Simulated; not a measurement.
```xyz
7

Si   -0.8441   -0.1533    0.5706
S     1.4136   -0.2307   -0.5317
O    -1.5056    1.0386   -0.1189
H     1.5202    1.1004   -0.3664
H    -1.1424   -1.5759    0.2329
H    -0.2587   -0.0969    1.9420
H     0.8170   -0.0823   -1.7284
```

The product side of a reaction path; geometry: PBE0-D4/def2-TZVP.

Level of theory: RKS PBE0-D4/def2-TZVPP.

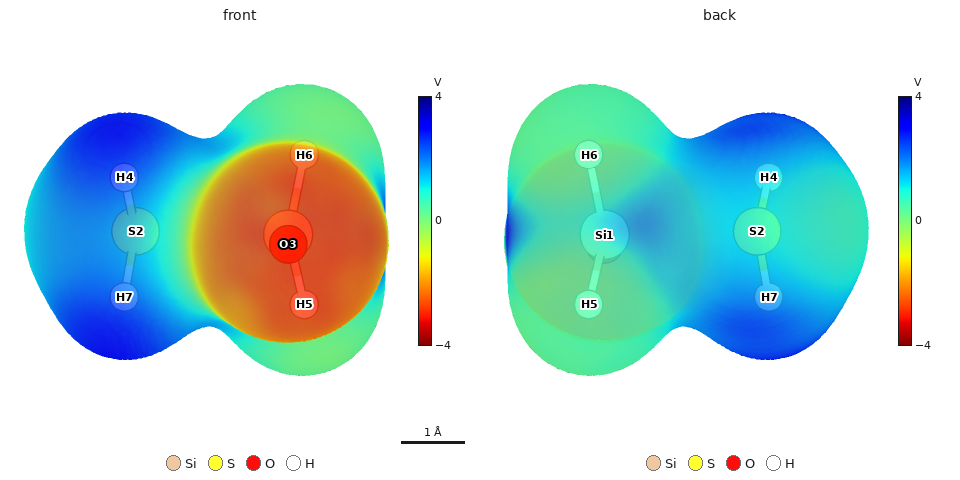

H$_{2}$OSi···H$_{2}$S. The molecular electrostatic potential painted on the density surface at 0.004 e/bohr³, seen from the front and from behind; the colour scale runs from red (negative) to blue (positive).

Which sites attract a positive test charge, and which a negative one?

A positive charge is drawn to the negative regions and a negative charge to the positive ones. The most negative region (about −3.0 V) lies over O3, the most positive (about +3.0 V) over H4 and H7. O3 is a likely acceptor of a hydrogen bond.

The PBE0-D4/def2-TZVPP run behind this (7 atoms in its input) took 3.4 s on 2 threads of Arm Neoverse V1. The command was `dft run in.yaml --threads 2 --pin off --events-out ev --progress --plain --max-ram 4352MiB`. The host was shared, so the time is rough. The program was a development build.
